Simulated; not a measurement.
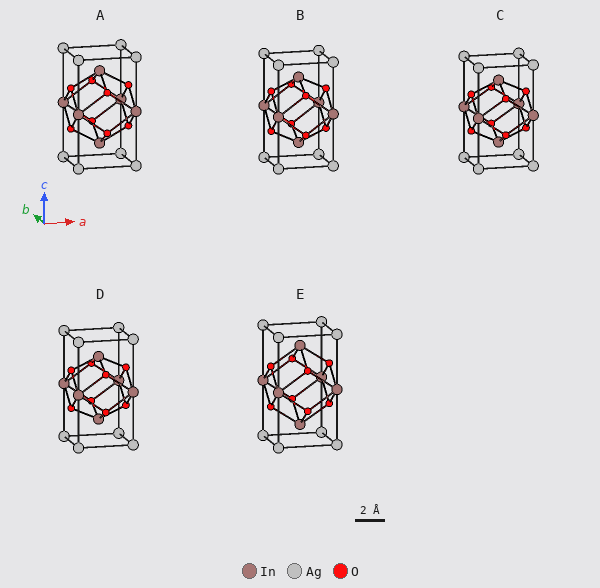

5 geometries from one relaxation of solid In3AgO4 (built on the BaMg4Si3 type) (coarse preliminary run), in shuffled order. Style: ball-and-stick. Shown: the cell of the calculation, slightly off an axis.

Case: BaMg4Si3 type (P4/mmm, No. 123).

Method: DFT PBE, scalar-relativistic, plane waves, PAW. Settings: plane-wave cutoff 420 eV; k-point mesh 4 × 4 × 2; occupations gaussian; smearing width 0.1 eV; no spin polarisation; cell and atoms relaxed; force threshold 0.04 eV/Å; at most 70 steps.

> Put them in the order of the run, from the start to the converged end.

E, A, B, C, D. They are steps 0, 1, 2, 3, 9, at +704 meV per atom, +248 meV per atom, +23.3 meV per atom, +13.3 meV per atom relative to the last. The largest moves relative to the cell, 0.46 Å, are those of In atoms. Largest moves by element: In 0.46 Å, O 0.03 Å. Ag stays in place. Cell: a = b 4.205 → 3.933 Å (−6.5 %), c 7.855 → 7.518 Å (−4.3 %). Volume −16.3 %. Near-neighbour distances that change, for instance: In–In 2.242 → 3.069 Å, In–O 2.511 → 2.154 Å, In–O 2.544 → 2.382 Å. Among the angles between lasting bonds that change: O–In–O 113.7° → 131.8°, In–O–In 113.7° → 131.8°, In–In–O 123.2° → 114.1°. The space group stays P4/mmm (No. 123). After 7 accepted moves (9 points after the start) the energy has fallen by 704 meV per atom. The largest force component goes from 12 to 0.0032 eV/Å. Pressure: −11.27 GPa at the start and −0.13 GPa at the end. At 2 points the geometry stayed and the basis and grid were re-selected for the new cell (energy shift of 3.6 meV per atom at most each time). Cost: 63 s on 1 thread of Arm Neoverse V1, on a shared host, peak memory 0.42 GiB.

Limits of the set-up: the k-point mesh is coarse for a cell with partly filled bands.
